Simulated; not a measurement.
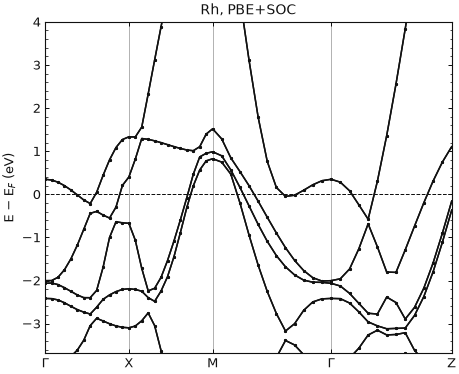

Band structure. Energies are counted from the Fermi level.

System: Rh, space group I4/mmm (No. 139), 1 atom in the cell, a structure borrowed from another compound.

```cif
data_structure
_symmetry_space_group_name_H-M 'I4/mmm'
_symmetry_Int_Tables_number 139
_cell_length_a 3.2221
_cell_length_b 3.2221
_cell_length_c 2.6581
_cell_angle_alpha 90.000
_cell_angle_beta 90.000
_cell_angle_gamma 90.000
_cell_volume 27.60
loop_
_atom_site_label
_atom_site_type_symbol
_atom_site_symmetry_multiplicity
_atom_site_Wyckoff_symbol
_atom_site_fract_x
_atom_site_fract_y
_atom_site_fract_z
_atom_site_occupancy
Rh1 Rh 2 a 0.00000 0.00000 0.00000 1
```

Level of theory: DFT with PBE, PAW plane waves, spin-orbit coupling, 12×12×11 k mesh.

### Is there a gap at the Fermi level?

A metal: 8 spinor bands cross the Fermi level along this path (the two partners of a degenerate pair count as two).

### On which lines of the path do bands cross the Fermi level?

Bands cross the Fermi level on every line of the path.

### Which levels at Z lie nearest to the Fermi level?

At Z the nearest levels lie 0.16 eV below and 1.10 eV above the Fermi level.

The structure was built from a prototype or by substitution, so it need not be a known phase. The cell is at 12 GPa in this functional.

Run time: the run behind this took 24 s on 2 threads (processor not recorded). The program was a development build.
